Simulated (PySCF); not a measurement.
**C5H7NO: runs on many settings**

Which settings matter for C5H7NO (`CC#CC(=O)NC`), and how do bad ones show?

Programs: PySCF 2.14.0, with density-fitted response routines of our own. Each step states its level of theory. These are calculated values for one molecule, in the gas phase or a continuum, unless marked as measured. Atoms are numbered from 0 throughout.

### 1 The molecule as given

14 atoms, charge 0, multiplicity 1; geometry from: GFN2-xTB.

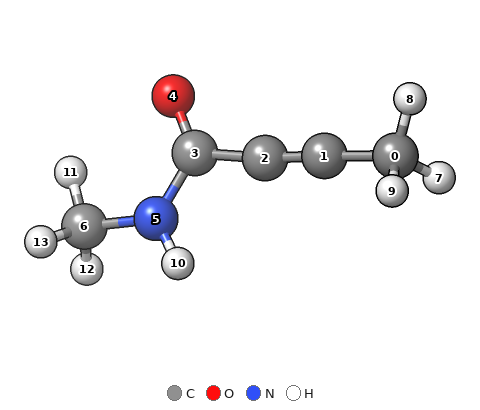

As it starts; carbon grey, oxygen red, nitrogen blue, hydrogen white, atoms numbered.

### 2 Excited states and response: PBE0/Sadlej pVTZ

Job settings and geometry (Å):

```
{"job": {"kind": "uv", "xc": "PBE0", "basis": "Sadlej pVTZ", "nstates": 3, "ntriplets": 0, "tda": false, "grid": 1}, "charge": 0, "multiplicity": 1}
C      3.251942    -0.169896     1.038596
C      1.903981     0.077225     0.587524
C      0.768407     0.252280     0.232408
C     -0.547514     0.571204    -0.271198
O     -0.759588     1.471657    -1.056384
N     -1.512079    -0.242577     0.229944
C     -2.899062    -0.106337    -0.133409
H      3.700395    -0.962104     0.439592
H      3.848201     0.735429     0.931328
H      3.249076    -0.474948     2.084796
H     -1.254693    -0.970279     0.877355
H     -2.969637     0.726935    -0.831444
H     -3.267199    -1.014426    -0.616169
H     -3.512908     0.105364     0.744921
```

With the program's defaults for keys left out, this is: TDDFT PBE0/Sadlej pVTZ, vertical, gas phase, core orbitals frozen in the response.

The run is started by

```bash
OMP_NUM_THREADS=1 python probes_run.py task.json out
```

One launch serves the whole session: the jobs run in the order shown.

Output:

```text
final grid: 53504 points
cycle   1  E = -324.2101050176  dE =  1.176e+00  |g| = 8.318e-01  |ddm| = 3.825e+01
cycle   2  E = -323.5640856135  dE =  6.460e-01  |g| = 1.936e+00  |ddm| = 7.262e+00
cycle   3  E = -324.3504834167  dE = -7.864e-01  |g| = 2.003e-01  |ddm| = 3.528e+00
cycle   4  E = -324.3590378638  dE = -8.554e-03  |g| = 9.370e-02  |ddm| = 2.582e+00
cycle   5  E = -324.3607652656  dE = -1.727e-03  |g| = 3.270e-02  |ddm| = 5.919e-01
cycle   6  E = -324.3609944538  dE = -2.292e-04  |g| = 1.088e-02  |ddm| = 2.024e-01
cycle   7  E = -324.3610191771  dE = -2.472e-05  |g| = 4.725e-03  |ddm| = 5.337e-02
cycle   8  E = -324.3610243669  dE = -5.190e-06  |g| = 9.133e-04  |ddm| = 4.194e-02
cycle   9  E = -324.3610245653  dE = -1.984e-07  |g| = 3.030e-04  |ddm| = 6.565e-03
cycle  10  E = -324.3610245868  dE = -2.153e-08  |g| = 4.630e-05  |ddm| = 2.688e-03
cycle  11  E = -324.3610245874  dE = -5.530e-10  |g| = 1.159e-05  |ddm| = 5.913e-04
converged SCF energy = -324.3610245874

Static polarisability (au): isotropic 76.299, principal 50.639 65.944 112.312

Singlet excitations
state   eV       nm        f      main configurations
  1   4.9859    248.7   0.00005   H-1->L 0.97
  2   5.8164    213.2   0.00011   H-3->L 0.96
  3   6.0090    206.3   0.18456   H->L 0.55, H-2->L 0.28
```

Run time: 29 s. Hardware: 1 thread of Arm Neoverse V1, shared host; peak memory 0.79 GiB.

Frontier orbitals and where they lie:

```tsv
orbital	eV	atoms
HOMO−3	-8.26	C2 30 %, C1 25 %, O4 20 %
HOMO−2	-7.94	C2 34 %, C1 32 %, O4 16 %
HOMO−1	-7.44	O4 53 %, C2 15 %, C1 14 %
HOMO	-7.40	N5 45 %, O4 20 %, C6 9 %
LUMO	-0.54	C3 22 %, C1 19 %, O4 17 %
LUMO+1	-0.27	H10 19 %, H9 17 %, H7 13 %
LUMO+2	0.07	H12 16 %, H13 16 %, H8 12 %
```

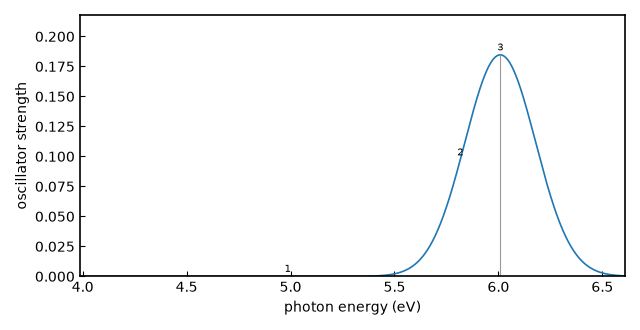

Absorption spectrum from the 3 singlet states computed; above the last one it falls off for lack of states. Lines are broadened to a width of 0.40 eV (Gaussian).

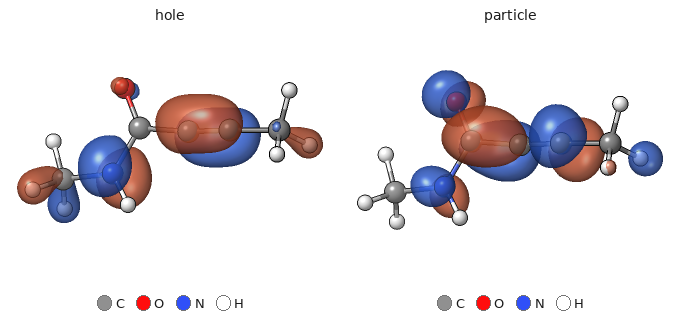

Leading natural transition orbitals of singlet state 3: the electron leaves the hole (left) for the particle orbital (right).

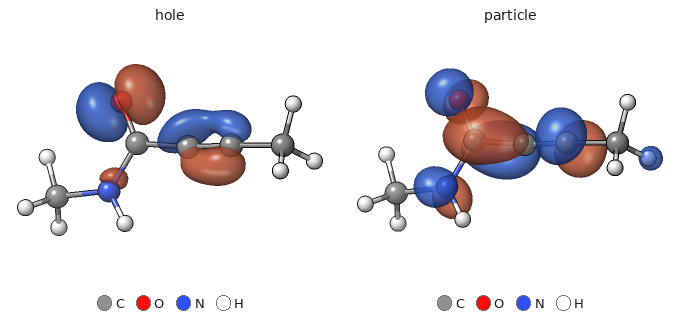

Leading natural transition orbitals of singlet state 1: the electron leaves the hole (left) for the particle orbital (right).

Ground-state properties from the same run:

```tsv
property	computed
dipole moment (D)	4.19
polarisability (Å³)	11.31
HOMO–LUMO gap (eV)	6.86
−ε(HOMO) (eV)	7.40
```

Orbitals, density, ELF and potential are computed afterwards from the orbital file.

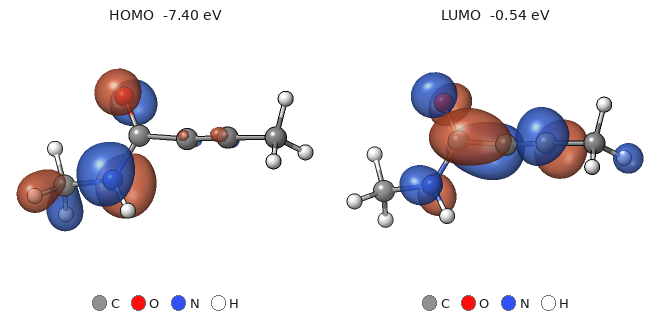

PBE0/Sadlej pVTZ orbitals near the gap, drawn at the value that encloses 70 % of each; the two colours are the two signs.

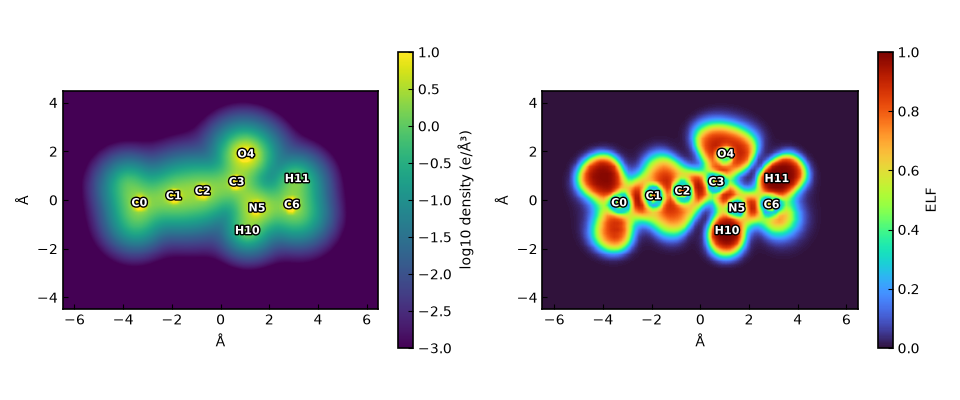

Density (left) and ELF (right) in a plane through or near 9 of the atoms.

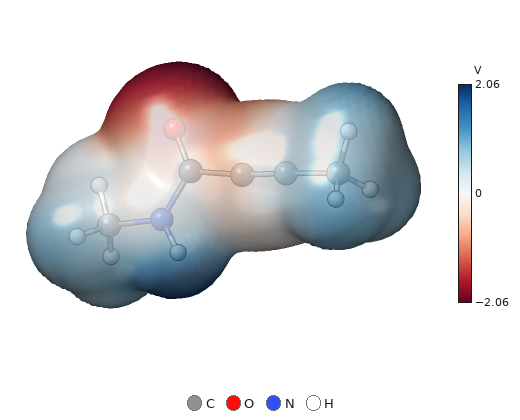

Electrostatic potential on the surface of density 0.002 e/bohr³; red is low, blue high. It runs from -2.06 V near O4 to 1.90 V near H10.

### 3 Spin-spin couplings: PBE0/6-31G-J in benzene

Settings changed since step 2:

```diff
@@ -1,2 +1,2 @@
-{"job": {"kind": "uv", "xc": "PBE0", "basis": "Sadlej pVTZ", "nstates": 3, "ntriplets": 0, "tda": false, "grid": 1}, "charge": 0, "multiplicity": 1}
+{"job": {"kind": "j", "xc": "PBE0", "basis": "6-31G-J", "solvent": "benzene"}, "charge": 0, "multiplicity": 1}
 C      3.251942    -0.169896     1.038596
```

Method: PBE0/6-31G-J indirect spin-spin coupling, non-relativistic, IEF-PCM benzene.

Output:

```text
coarse grid: 11920 points
cycle   1  E = -324.1720619118  dE =  1.212e+00  |g| = 8.367e-01  |ddm| = 4.361e+00
cycle   2  E = -323.6397805627  dE =  5.323e-01  |g| = 1.826e+00  |ddm| = 5.964e+00
cycle   3  E = -324.3113654382  dE = -6.716e-01  |g| = 1.897e-01  |ddm| = 4.194e+00
cycle   4  E = -324.3188091803  dE = -7.444e-03  |g| = 8.014e-02  |ddm| = 3.084e-01
cycle   5  E = -324.3200273262  dE = -1.218e-03  |g| = 2.451e-02  |ddm| = 8.194e-02
cycle   6  E = -324.3201722467  dE = -1.449e-04  |g| = 4.986e-03  |ddm| = 3.076e-02
cycle   7  E = -324.3201756446  dE = -3.398e-06  |g| = 3.108e-03  |ddm| = 1.101e-02
final grid: 115848 points
cycle   8  E = -324.2588385847  dE = -7.536e-05  |g| = 1.492e-02  |ddm| = 4.670e-02
cycle   9  E = -324.2587060176  dE =  1.326e-04  |g| = 2.891e-02  |ddm| = 6.337e-02
cycle  10  E = -324.2588839975  dE = -1.780e-04  |g| = 2.457e-03  |ddm| = 4.564e-02
cycle  11  E = -324.2588852896  dE = -1.292e-06  |g| = 4.064e-04  |ddm| = 2.867e-03
cycle  12  E = -324.2588853257  dE = -3.608e-08  |g| = 1.380e-04  |ddm| = 4.857e-04
cycle  13  E = -324.2588853297  dE = -4.043e-09  |g| = 6.415e-05  |ddm| = 2.914e-04
cycle  14  E = -324.2588853306  dE = -8.976e-10  |g| = 7.829e-06  |ddm| = 9.645e-05
converged SCF energy = -324.2588853306

Indirect spin-spin couplings (Hz)
  i      j    bonds     total        FC       PSO       DSO        SD
  0 C    1 C    1     67.106    68.748    -1.826     0.184         -
  0 C    2 C    2     10.847    11.351    -0.376    -0.128         -
  0 C    3 C    3      1.828     1.812     0.061    -0.044         -
  0 C    4 O    4      0.242     0.272    -0.057     0.027         -
  0 C    5 N    4      0.169     0.172    -0.015     0.015    -0.003
  0 C    7 H    1    132.350   130.406     1.284     0.659         -
  0 C    8 H    1    133.259   131.340     1.263     0.656         -
  0 C    9 H    1    133.099   131.154     1.286     0.658         -
  0 C   12 H    6     -0.278    -0.190     0.053    -0.141         -
  0 C   13 H    6     -0.275    -0.187     0.053    -0.141         -
  1 C    2 C    1    183.817   177.533     6.099     0.185         -
  1 C    3 C    2     17.356    16.957     0.473    -0.074         -
  1 C    4 O    3     -1.640    -0.860    -0.823     0.042         -
  1 C    5 N    3     -2.538    -2.162    -0.176     0.022    -0.222
  1 C    6 C    4      0.503     0.542     0.030    -0.069         -
  1 C    7 H    2    -13.960   -13.743    -0.050    -0.167         -
  1 C    8 H    2    -13.573   -13.311    -0.093    -0.169         -
  1 C    9 H    2    -13.923   -13.662    -0.084    -0.177         -
  1 C   10 H    4     -0.413    -0.299    -0.079    -0.034         -
  1 C   12 H    5      0.423     0.520     0.120    -0.217         -
  1 C   13 H    5      0.423     0.520     0.119    -0.216         -
  2 C    3 C    1    111.965   113.676    -2.054     0.344         -
  2 C    4 O    2     -3.837    -4.289     0.434     0.017         -
  2 C    5 N    2    -14.597   -14.650    -0.032    -0.016     0.101
  2 C    6 C    3      2.612     2.643     0.044    -0.075         -
  2 C    7 H    3      5.285     5.269     0.381    -0.365         -
  2 C    8 H    3      5.819     5.792     0.403    -0.377         -
  2 C    9 H    3      5.089     5.074     0.375    -0.360         -
  2 C   10 H    3      1.227     0.936     0.013     0.278         -
  2 C   11 H    4     -0.801    -0.676     0.147    -0.273         -
  2 C   12 H    4     -1.036    -0.905     0.116    -0.246         -
  2 C   13 H    4     -1.023    -0.892     0.116    -0.246         -
  3 C    4 O    1     39.701    26.815    13.042    -0.156         -
  3 C    5 N    1    -20.088   -23.467     3.578    -0.139    -0.060
  3 C    6 C    2      0.399     0.710    -0.288    -0.023         -
  3 C    7 H    4     -2.767    -2.651     0.025    -0.141         -
  3 C    8 H    4     -2.460    -2.350     0.028    -0.139         -
  3 C    9 H    4     -2.695    -2.587     0.038    -0.146         -
  3 C   10 H    2      5.015     6.437    -1.052    -0.370         -
  3 C   11 H    3      5.569     5.919    -0.506     0.157         -
  3 C   12 H    3      2.952     3.250     0.026    -0.324         -
  3 C   13 H    3      3.022     3.321     0.027    -0.325         -
  4 O    5 N    2     -0.055     2.248    -3.498    -0.014     1.209
  4 O    6 C    3     -0.547    -1.050     0.498     0.005         -
  4 O    7 H    5     -0.390    -0.472    -0.013     0.095         -
  4 O    8 H    5     -0.662    -0.770     0.047     0.061         -
  4 O    9 H    5     -0.606    -0.646    -0.078     0.118         -
  4 O   10 H    3      1.869    -0.223     1.661     0.431         -
  4 O   11 H    4      0.593     0.421     0.390    -0.217         -
  4 O   12 H    4     -0.386    -0.706     0.170     0.150         -
  4 O   13 H    4     -0.383    -0.704     0.169     0.151         -
  5 N    6 C    1    -11.653   -11.037     0.014    -0.094    -0.536
  5 N    7 H    5     -0.261    -0.307    -0.012     0.049     0.009
  5 N    8 H    5     -0.551    -0.595    -0.034     0.073     0.004
  5 N    9 H    5     -0.622    -0.665     0.001     0.032     0.009
  5 N   10 H    1    -96.925   -94.120    -2.139    -0.489    -0.178
  5 N   11 H    2      2.418     2.657    -0.245     0.024    -0.018
  5 N   12 H    2      0.891     1.015    -0.185     0.061    -0.001
  5 N   13 H    2      0.874     0.999    -0.184     0.061    -0.001
  6 C    7 H    6     -0.243    -0.147     0.050    -0.147         -
  6 C    8 H    6      0.246     0.351     0.063    -0.168         -
  6 C    9 H    6      0.190     0.280     0.044    -0.134         -
  6 C   10 H    2      2.766     3.027     0.276    -0.538         -
  6 C   11 H    1    136.056   134.451     0.759     0.845         -
  6 C   12 H    1    138.168   136.497     0.894     0.777         -
  6 C   13 H    1    138.087   136.415     0.895     0.777         -
  7 H    8 H    2    -21.428   -20.000     1.321    -2.749         -
  7 H    9 H    2    -21.456   -20.023     1.314    -2.747         -
  7 H   10 H    6     -0.453    -0.304     0.025    -0.174         -
  7 H   11 H    7     -0.355     0.030     0.208    -0.593         -
  7 H   12 H    7      0.372     0.644     0.130    -0.403         -
  7 H   13 H    7      0.368     0.735     0.206    -0.573         -
  8 H    9 H    2    -20.482   -19.020     1.307    -2.768         -
  8 H   10 H    6     -0.437    -0.017     0.220    -0.640         -
  8 H   11 H    7     -0.388    -0.017     0.202    -0.574         -
  8 H   12 H    7     -0.320     0.075     0.228    -0.624         -
  9 H   11 H    7     -0.406    -0.009     0.218    -0.614         -
 10 H   11 H    3     10.793    13.161     1.285    -3.652         -
 10 H   12 H    3      1.230     1.956     0.332    -1.058         -
 10 H   13 H    3      1.264     1.985     0.330    -1.051         -
 11 H   12 H    2    -17.789   -16.427     0.977    -2.338         -
 11 H   13 H    2    -17.815   -16.454     0.976    -2.337         -
 12 H   13 H    2    -15.181   -13.861     1.199    -2.520         -
```

Run time: 14 s. Hardware: 1 thread of Arm Neoverse V1, shared host.

Couplings of 1 Hz or more over one to four bonds, nine at most for each number, with means over like pairs (isotopes 13C, 1H, 15N, 17O):

```tsv
pair	bonds	J (Hz)	Fermi contact (Hz)	dihedral (°)
C1–C2	1	183.8	177.5	–
C6–H11	1	137.4	135.8	–
C0–H7	1	132.9	131.0	–
C2–C3	1	112.0	113.7	–
N5–H10	1	-96.9	-94.1	–
C0–C1	1	67.1	68.7	–
C3–O4	1	39.7	26.8	–
C3–N5	1	-20.1	-23.5	–
N5–C6	1	-11.7	-11.0	–
H7–H8	2	-21.1	-19.7	–
C1–C3	2	17.4	17.0	–
H11–H12	2	-16.9	-15.6	–
C2–N5	2	-14.6	-14.7	–
C1–H7	2	-13.8	-13.6	–
C0–C2	2	10.8	11.4	–
C3–H10	2	5.0	6.4	–
C2–O4	2	-3.8	-4.3	–
C6–H10	2	2.8	3.0	–
C2–H7	3	5.4	5.4	–
H10–H11	3	4.4	5.7	–
C3–H11	3	3.8	4.2	–
C2–C6	3	2.6	2.6	180
C1–N5	3	-2.5	-2.2	–
O4–H10	3	1.9	-0.2	180
C0–C3	3	1.8	1.8	–
C1–O4	3	-1.6	-0.9	–
C2–H10	3	1.2	0.9	0
C3–H7	4	-2.6	-2.5	–
```

Means hide unlike values in this fixed geometry: H10–H11 from 1.2 to 10.8 Hz. They hold only if the pairs exchange fast.

The spin-dipole term was solved for some atoms only; pairs without it lack that part.

The response was solved for the nuclei of C, H, N alone, so couplings that need other nuclei can be missing.

Quadrupole couplings from the field gradients of the same density:

```tsv
atom	isotope	eQq/h (MHz)	η
O4	17O	10.2	0.28
N5	14N	-4.753	0.08
```

### 4 NMR shieldings: KT3/pcSseg-1

Settings changed since step 3:

```diff
@@ -1,2 +1,2 @@
-{"job": {"kind": "j", "xc": "PBE0", "basis": "6-31G-J", "solvent": "benzene"}, "charge": 0, "multiplicity": 1}
+{"job": {"kind": "nmr", "xc": "KT3", "basis": "pcSseg-1", "pop": true, "scf": {"aux": "def2-universal-jkfit"}}, "charge": 0, "multiplicity": 1}
 C      3.251942    -0.169896     1.038596
```

Level: GIAO KT3/pcSseg-1 NMR shielding, non-relativistic, gas phase.

Output:

```text
final grid: 115848 points
cycle   1  E = -329.4006627361  dE =  1.034e+00  |g| = 1.014e+00  |ddm| = 3.720e+00
cycle   2  E = -327.0556738574  dE =  2.345e+00  |g| = 3.008e+00  |ddm| = 7.066e+00
cycle   3  E = -329.5178468692  dE = -2.462e+00  |g| = 6.005e-01  |ddm| = 6.713e+00
cycle   4  E = -329.5920833548  dE = -7.424e-02  |g| = 3.210e-01  |ddm| = 8.530e-01
cycle   5  E = -329.6028244861  dE = -1.074e-02  |g| = 2.321e-01  |ddm| = 3.562e-01
cycle   6  E = -329.6152722623  dE = -1.245e-02  |g| = 6.279e-02  |ddm| = 2.187e-01
cycle   7  E = -329.6162060349  dE = -9.338e-04  |g| = 2.200e-02  |ddm| = 6.710e-02
cycle   8  E = -329.6163266629  dE = -1.206e-04  |g| = 3.880e-03  |ddm| = 2.675e-02
cycle   9  E = -329.6163299220  dE = -3.259e-06  |g| = 1.146e-03  |ddm| = 5.917e-03
cycle  10  E = -329.6163301488  dE = -2.268e-07  |g| = 5.921e-04  |ddm| = 1.789e-03
cycle  11  E = -329.6163302258  dE = -7.695e-08  |g| = 5.158e-05  |ddm| = 7.141e-04
cycle  12  E = -329.6163302265  dE = -6.708e-10  |g| = 1.329e-05  |ddm| = 8.891e-05
converged SCF energy = -329.6163302265

GIAO shielding tensors (ppm)
atom      isotropic    diamagn.    paramagn.     s11        s22        s33       span
  0 C      178.554     255.338     -76.784    170.291    171.042    194.329     24.039
  1 C      106.483     265.474    -158.991     31.293     41.051    247.104    215.812
  2 C      111.162     250.601    -139.439     23.069     38.274    272.142    249.072
  3 C       44.041     254.771    -210.730    -39.925     82.375     89.673    129.598
  4 O      -46.170     405.568    -451.738   -323.392   -161.715    346.598    669.990
  5 N      138.285     330.279    -191.994     50.660    151.468    212.727    162.068
  6 C      158.410     242.595     -84.185    127.422    163.321    184.487     57.065
  7 H       29.595      29.590       0.005     24.863     27.865     36.057     11.194
  8 H       29.498      27.636       1.862     24.565     27.855     36.073     11.508
  9 H       29.673      29.446       0.228     24.702     28.106     36.212     11.510
 10 H       27.084      36.941      -9.858     20.650     29.322     31.279     10.628
 11 H       27.304      28.977      -1.673     23.273     27.629     31.010      7.736
 12 H       29.312      27.754       1.559     23.877     27.767     36.293     12.417
 13 H       29.314      27.093       2.221     23.878     27.777     36.288     12.410
```

Wall time 26 s (1 thread of Arm Neoverse V1, shared host).

The references, computed at this level on geometries of the same kind, shield at (ppm): 1H TMS 31.76, 13C TMS 184.7, 15N NH3 264.4, 17O H2O 330.8. Their shielding less the atom's gives the shift. The references are single molecules in the gas phase, so shifts against H2O, NH3, PH3, H3PO4 or CFCl3 are not on the usual liquid scales and can be off by tens of ppm. Atoms listed in one row are averaged.

```tsv
atoms	environment	σ (ppm)	δ (ppm)
C3	amide carbonyl carbon	44.0	140.7
C1	alkyne carbon	106.5	78.2
C2	alkyne carbon	111.2	73.6
C6	methyl carbon bonded to N	158.4	26.3
C0	propargylic methyl carbon	178.6	6.2
H10	hydrogen on an amide-type nitrogen	27.08	4.68
H11, H12, H13	hydrogen on a methyl carbon bonded to N	28.64	3.12
H7, H8, H9	hydrogen on a propargylic methyl carbon	29.59	2.17
O4	amide-type carbonyl oxygen	-46.2	377.0
N5	amide-type nitrogen	138.3	126.1
```

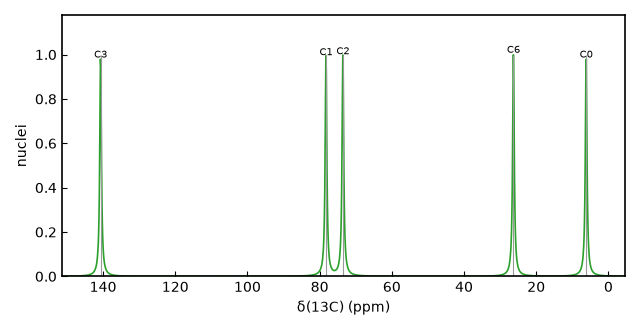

13C lines at the computed shifts, without couplings. Lines are broadened to a width of 0.54 ppm (Lorentzian).

The run also stored atomic charges by several schemes (e):

```tsv
atoms	Mulliken	IAO	Hirshfeld	ESP fit
C0	-0.08	-0.42	-0.07	-0.51
C1	-0.13	0.00	-0.03	0.39
C2	-0.03	-0.13	-0.08	-0.74
C3	0.29	0.41	0.15	0.91
O4	-0.39	-0.47	-0.27	-0.52
N5	-0.47	-0.33	-0.09	-0.51
C6	0.01	-0.30	-0.04	-0.14
```

IAO charges:

C0 -0.42; C1 0.00; C2 -0.13; C3 0.41; O4 -0.47; N5 -0.33; C6 -0.30; H7 0.17; H8 0.17; H9 0.17; H10 0.27; H11 0.18; H12 0.14; H13 0.14

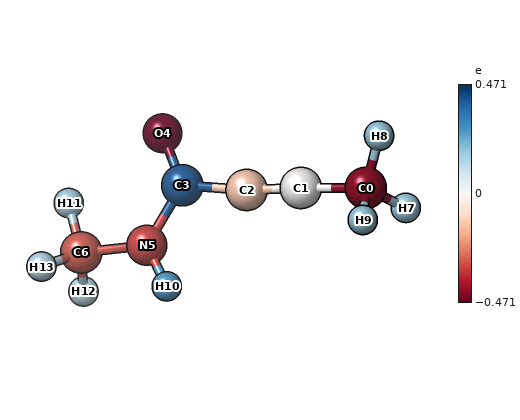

IAO charges, as colours on the atoms.

Mayer bond orders: C0–C1 1.27, C1–C2 2.16, C2–C3 0.99, C3–O4 1.87, C3–N5 1.14, N5–C6 0.96.

(Part 1 of 2 ends here.)
